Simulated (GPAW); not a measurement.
# 1T-NiSSe monolayer: work function by functional and basis, part 2 of 2

How far do functional and basis move the work function of 1T-NiSSe monolayer?

GPAW 26.7.0; GPAW, PAW setups; layer in a repeated cell with vacuum, relaxation of atoms and in-plane cell (the session's first sound run).

So far, upper work function (eV): step 3 (the slab's potential, PBE, GPAW) 5.62; step 4 (RPBE) 5.54; step 5 (GPAW, PAW setups) 6.06; step 6 (revPBE) 5.53.

**7. OptPBE vdW: xc = "optPBE-vdW"**

Level of this step: GPAW, PAW setups; slab in vacuum (GPAW).

The same geometry under optPBE-vdW, to see how far the functional moves the levels against the vacuum (the van der Waals functionals take revPBE setups).

run.py reads:

```python
import json
import numpy as np
from ase import Atoms
from gpaw import GPAW, PW

slab = Atoms(
    ['Se', 'Ni', 'S'],
    positions=[
        [1.72335, 0.99498, 7.00000],
        [0.00000, 0.00000, 8.28982],
        [-0.00000, 1.98995, 9.42239]],
    cell=[[3.4467, -0.0, 0.0], [-1.72335, 2.98493, 0.0], [0.0, 0.0, 16.4224]],
    pbc=[True, True, False])

slab.calc = GPAW(mode=PW(400), xc='optPBE-vdW', kpts={'size': (9, 9, 1), 'gamma': True},
                 occupations={'name': 'fermi-dirac', 'width': 0.05}, nbands='160%',
                 convergence={'density': 1e-05}, maxiter=200,
                 poissonsolver={'dipolelayer': 'xy'},
                 symmetry={'tolerance': 1e-3}, txt='slab.txt')
result = {}
energy = slab.get_potential_energy()
fermi = slab.calc.get_fermi_level()
v = slab.calc.get_electrostatic_potential().mean((0, 1)) - fermi
n = slab.calc.get_pseudo_density().mean((0, 1))
L = slab.cell[2, 2]
z = np.arange(len(v)) * L / len(v)
low, high = slab.positions[:, 2].min(), slab.positions[:, 2].max()
below, above = np.interp([low - 4.8, high + 4.8], z, v)
slopes = [np.interp(x, z, np.gradient(v, z)) for x in (low - 4.8, high + 4.8)]
eps = np.array([[slab.calc.get_eigenvalues(k, s) for k in range(len(slab.calc.get_ibz_k_points()))]
                for s in range(slab.calc.get_number_of_spins())]) - fermi
top, bottom = eps[eps < 0].max(), eps[eps > 0].min()
dipole = slab.get_dipole_moment()[2]
print(f'energy {energy:.4f} eV, Fermi level {fermi:.4f} eV, dipole {dipole:.5f} e A')
print(f'potential 4.8 A off the faces, from the Fermi level: lower {below:.4f} eV, upper {above:.4f} eV')
print(f'slope of the potential there: lower {slopes[0]:.5f}, upper {slopes[1]:.5f} eV/A')
print(f'nearest levels on the mesh: {top:.4f} and {bottom:.4f} eV')
print('magnetic moment', round(slab.get_magnetic_moment(), 3))
result.update(energy=energy, fermi=fermi, dipole=dipole, below=below, above=above, slopes=slopes, edges=[top, bottom],
              z=z.tolist(), v=v.tolist(), n=n.tolist(), positions=slab.positions.tolist(),
              forces=slab.get_forces(apply_constraint=False).tolist(), moments=slab.get_magnetic_moments().tolist())
json.dump(result, open('result.json', 'w'))
```

Started as:

```
OMP_NUM_THREADS=1 OPENBLAS_NUM_THREADS=1 python run.py
```

The program printed:

```text
energy -42.8902 eV, Fermi level -1.7137 eV, dipole -0.04212 e A
potential 4.8 A off the faces, from the Fermi level: lower 5.1332 eV, upper 5.8749 eV
slope of the potential there: lower -0.00042, upper 0.00007 eV/A
nearest levels on the mesh: -0.1481 and 0.2177 eV
magnetic moment 0.0
```

Run time: 20 s. Hardware: 1 thread of Arm Neoverse V2, shared host; peak memory 0.29 GiB.

This step gave:

```yaml
dipole_along_the_normal: -0.04212 e·Å
levels_nearest_the_fermi_level_on_the_mesh: -0.1481, 0.2177 eV from the Fermi level
upper_work_function: 5.875 eV
lower_work_function: 5.133 eV
```

The upper face's work function is 5.875 eV, against 5.623 eV in the first plane-wave PBE run at this geometry.

**8. Self-consistent run: xc = "LDA"**

The same geometry under LDA, to see how far the functional moves the levels against the vacuum.

run.py: that of step 7 with these lines changed.

```diff
@@ -14,3 +14,3 @@
 
-slab.calc = GPAW(mode=PW(400), xc='optPBE-vdW', kpts={'size': (9, 9, 1), 'gamma': True},
+slab.calc = GPAW(mode=PW(400), xc='LDA', kpts={'size': (9, 9, 1), 'gamma': True},
                  occupations={'name': 'fermi-dirac', 'width': 0.05}, nbands='160%',
```

The program printed:

```text
energy -17.8151 eV, Fermi level -1.7861 eV, dipole -0.03892 e A
potential 4.8 A off the faces, from the Fermi level: lower 5.1548 eV, upper 5.8403 eV
slope of the potential there: lower -0.00028, upper 0.00002 eV/A
nearest levels on the mesh: -0.1267 and 0.2000 eV
magnetic moment 0.0
```

Wall time 13 s (1 thread); peak memory 0.17 GiB.

Numbers from this step:

* dipole along the normal: -0.03892 e·Å
* levels nearest the Fermi level on the mesh: -0.1267, 0.2000 eV from the Fermi level
* upper work function: 5.840 eV
* lower work function: 5.155 eV

The electrostatic potential energy of an electron (without an applied field's), less the Fermi level, planar mean by z:

| z (Å) | electrostatic potential energy of an electron (without an applied field's), less the Fermi level, planar mean (eV) |
| --- | --- |
| 0 | 5.50 |
| 1 | 5.16 |
| 2 | 5.15 |
| 3 | 5.15 |
| 4 | 5.15 |
| 5 | 5.00 |
| 6 | 2.48 |
| 7 | -18.6 |
| 8 | -7.54 |
| 9 | -8.53 |
| 10 | -1.24 |
| 11 | 5.50 |
| 12 | 5.82 |
| 13 | 5.84 |
| 14 | 5.84 |
| 15 | 5.84 |
| 16 | 5.84 |

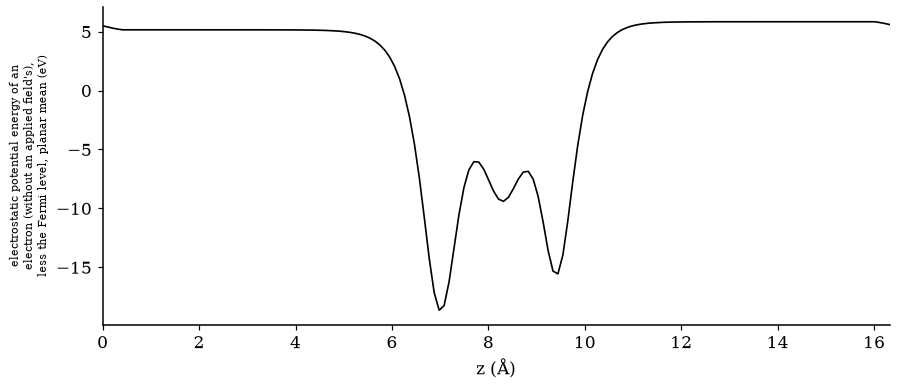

Electrostatic potential energy of an electron (without an applied field's), less the Fermi level, planar mean, plotted against z.

The upper face's work function is 5.840 eV, against 5.623 eV in the first plane-wave PBE run at this geometry.

**9. Real-space grid: mode = "fd"**

A real-space grid is a second complete basis, so it checks the plane-wave result.

run.py: that of step 8 with these lines changed.

```diff
@@ -3,3 +3,3 @@
 from ase import Atoms
-from gpaw import GPAW, PW
+from gpaw import GPAW
 
@@ -14,3 +14,3 @@
 
-slab.calc = GPAW(mode=PW(400), xc='LDA', kpts={'size': (9, 9, 1), 'gamma': True},
+slab.calc = GPAW(mode='fd', h=0.18, xc='PBE', kpts={'size': (9, 9, 1), 'gamma': True},
                  occupations={'name': 'fermi-dirac', 'width': 0.05}, nbands='160%',
```

The program printed:

```text
energy -15.5051 eV, Fermi level -5.2568 eV, dipole -0.04158 e A
potential 4.8 A off the faces, from the Fermi level: lower 4.8911 eV, upper 5.6224 eV
slope of the potential there: lower -0.00022, upper 0.00010 eV/A
nearest levels on the mesh: -0.1552 and 0.2297 eV
magnetic moment 0.0
```

Run time: 47 s. Hardware: 1 thread; peak memory 0.34 GiB.

Numbers from this step:

```
dipole along the normal                    : -0.04158 e·Å
levels nearest the Fermi level on the mesh : -0.1552, 0.2297 eV from the Fermi level
upper work function                        : 5.622 eV
lower work function                        : 4.891 eV
```

The electrostatic potential energy of an electron (without an applied field's), less the Fermi level, planar mean by z:

| z (Å) | electrostatic potential energy of an electron (without an applied field's), less the Fermi level, planar mean (eV) |
| --- | --- |
| 0 | 5.26 |
| 2 | 4.89 |
| 4 | 4.88 |
| 6 | 2.23 |
| 8 | -7.91 |
| 10 | -1.38 |
| 12 | 5.60 |
| 14 | 5.62 |
| 16 | 5.62 |

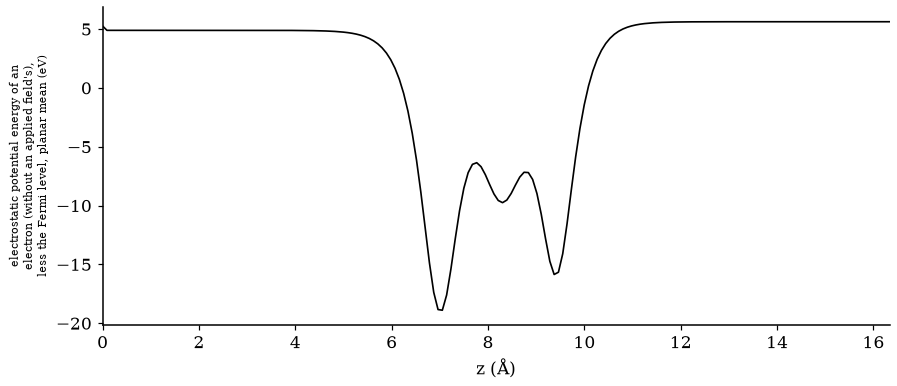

Electrostatic potential energy of an electron (without an applied field's), less the Fermi level, planar mean against z.

The upper face's work function is 5.622 eV, against 5.623 eV in the first plane-wave PBE run at this geometry.

**10. Atomic orbitals: mode = "lcao"**

Atom-centred orbitals end a few angstrom from the surface, which tests how much the density's tail matters.

run.py: that of step 9 with these lines changed.

```diff
@@ -14,4 +14,4 @@
 
-slab.calc = GPAW(mode='fd', h=0.18, xc='PBE', kpts={'size': (9, 9, 1), 'gamma': True},
-                 occupations={'name': 'fermi-dirac', 'width': 0.05}, nbands='160%',
+slab.calc = GPAW(mode='lcao', basis='dzp', h=0.18, xc='PBE', kpts={'size': (9, 9, 1), 'gamma': True},
+                 occupations={'name': 'fermi-dirac', 'width': 0.05}, nbands='120%',
                  convergence={'density': 1e-05}, maxiter=200,
```

The program printed:

```text
energy -14.4036 eV, Fermi level -5.1908 eV, dipole -0.04870 e A
potential 4.8 A off the faces, from the Fermi level: lower 4.7626 eV, upper 5.6191 eV
slope of the potential there: lower 0.00000, upper 0.00000 eV/A
nearest levels on the mesh: -0.1758 and 0.2476 eV
magnetic moment 0.0
```

Run time: 27 s. Hardware: 1 thread; peak memory 0.23 GiB.

Numbers from this step:

```
dipole along the normal                    : -0.04870 e·Å
levels nearest the Fermi level on the mesh : -0.1758, 0.2476 eV from the Fermi level
upper work function                        : 5.619 eV
lower work function                        : 4.763 eV
```

The upper face's work function is 5.619 eV, against 5.623 eV in the first plane-wave PBE run at this geometry.

**11. The ladder**

Times are for 1 thread of Arm Neoverse V2, shared host. Results by setting:

| no. | run | upper work function (eV) | lower work function (eV) | time | memory (GiB) |
| --- | --- | --- | --- | --- | --- |
| 1 | pw | 5.623 | 4.891 | 14 s | 0.17 |
| 2 | RPBE | 5.539 | 4.789 | 14 s | 0.18 |
| 3 | vdW DF2 | 6.058 | 5.290 | 19 s | 0.29 |
| 4 | revPBE | 5.530 | 4.786 | 14 s | 0.17 |
| 5 | optPBE vdW | 5.875 | 5.133 | 20 s | 0.29 |
| 6 | LDA | 5.840 | 5.155 | 13 s | 0.17 |
| 7 | fd | 5.622 | 4.891 | 47 s | 0.34 |
| 8 | lcao | 5.619 | 4.763 | 27 s | 0.23 |

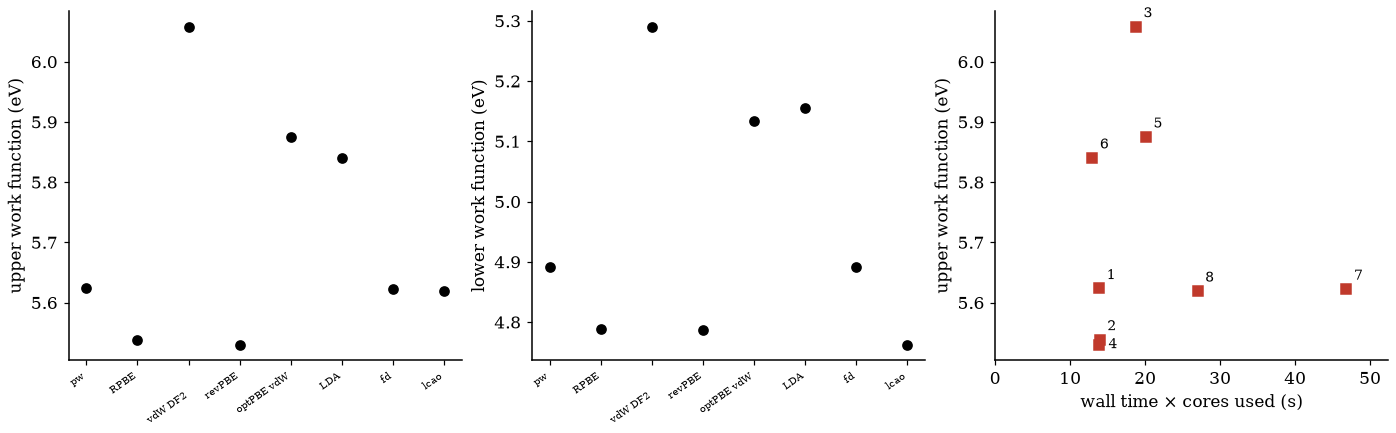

The series as plots; the last panel sets the first result against cost, with the runs numbered as in the table.

**12. Side by side**

Results and costs are gathered.

This step: comparison of work functions, dipole and cost (GPAW 26.7.0).

Ladder, by row:

| step | code | work function, upper (eV) | work function, lower (eV) | dipole (e Å) | wall time (s) | peak memory (GiB) | threads |
| --- | --- | --- | --- | --- | --- | --- | --- |
| pw | GPAW | 5.623 | 4.891 | -0.04159 | 13.85 | 0.17 | 1 |
| RPBE | GPAW | 5.539 | 4.789 | -0.04256 | 13.93 | 0.18 | 1 |
| vdW-DF2 | GPAW | 6.058 | 5.29 | -0.0436 | 18.76 | 0.29 | 1 |
| revPBE | GPAW | 5.53 | 4.786 | -0.04226 | 13.87 | 0.17 | 1 |
| optPBE-vdW | GPAW | 5.875 | 5.133 | -0.04212 | 20.09 | 0.29 | 1 |
| LDA | GPAW | 5.84 | 5.155 | -0.03892 | 12.94 | 0.17 | 1 |
| fd | GPAW | 5.622 | 4.891 | -0.04158 | 46.83 | 0.34 | 1 |
| lcao | GPAW | 5.619 | 4.763 | -0.0487 | 26.98 | 0.23 | 1 |

**13. What came out**

| Quantity | Value |
| --- | --- |
| work function, upper and lower face | 5.623 and 4.891 eV |
| dipole along the normal | -0.0416 e Å |

In words: With plane waves and PBE the work function is 5.62 eV on the upper face and 4.89 eV on the lower. The two faces differ by 0.73 eV, the step that the slab's dipole makes (e p/(ε0 A) gives 0.73 eV), so the dipole layer is needed. Over the sound runs of the table the upper face's work function spans 5.530 (revPBE) to 6.058 eV (vdW-DF2). The relaxation of atoms and cell ran in a fully periodic cell without the dipole layer, so the atoms of this polar layer felt a small spurious field. The runs had no spin polarisation, so a magnetic state, which thin layers of d-metal atoms can have, wasn't tested. The layer's cell and atoms come from the relaxation; spin-orbit coupling and temperature are left out.

[Logs are printed without paths, hosts, clocks, repeated set-up lines and the standing remarks that a program may print on its own settings, such as how far it seeks lower states.]

[Hosts, paths, dates, database ids (printed as entryN), source tags and the programs' standing remarks are cut or masked in the printed files.]
